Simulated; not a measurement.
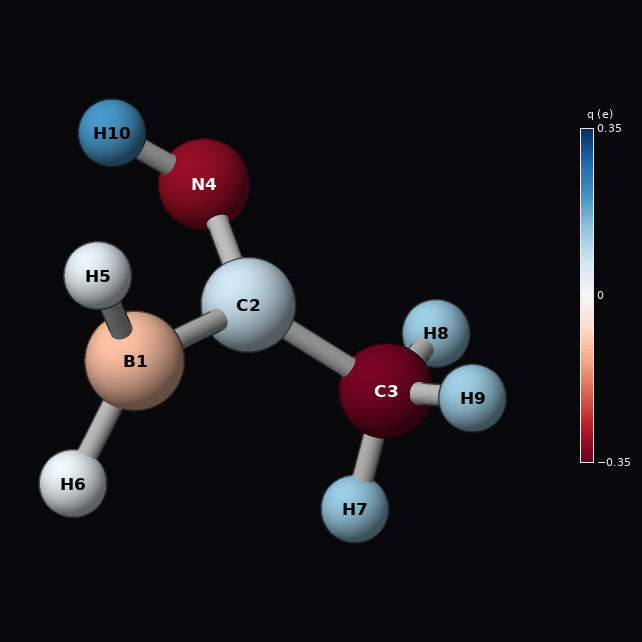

Atoms are coloured by their Mulliken charges. The computed structure is the end point of a PBE0-D4/def2-TZVP optimisation. No frequency run is at hand to confirm it as a minimum. Method: RKS PBE0-D4/def2-TZVP.

List the Mulliken charges.

```json
{"atom": "B1", "value (e)": "−0.11"}
{"atom": "C2", "value (e)": "0.08"}
{"atom": "C3", "value (e)": "−0.33"}
{"atom": "N4", "value (e)": "−0.31"}
{"atom": "H5", "value (e)": "0.04"}
{"atom": "H6", "value (e)": "0.03"}
{"atom": "H7", "value (e)": "0.14"}
{"atom": "H8", "value (e)": "0.13"}
{"atom": "H9", "value (e)": "0.13"}
{"atom": "H10", "value (e)": "0.21"}
```

Mulliken values depend strongly on the basis set and can even reverse the polarity of a bond.

Cost: the PBE0-D4/def2-TZVP relaxation behind this (10 atoms in its input) needed 64 s on 2 threads of Arm Neoverse V2. The host was shared with other jobs. The program was a development build.
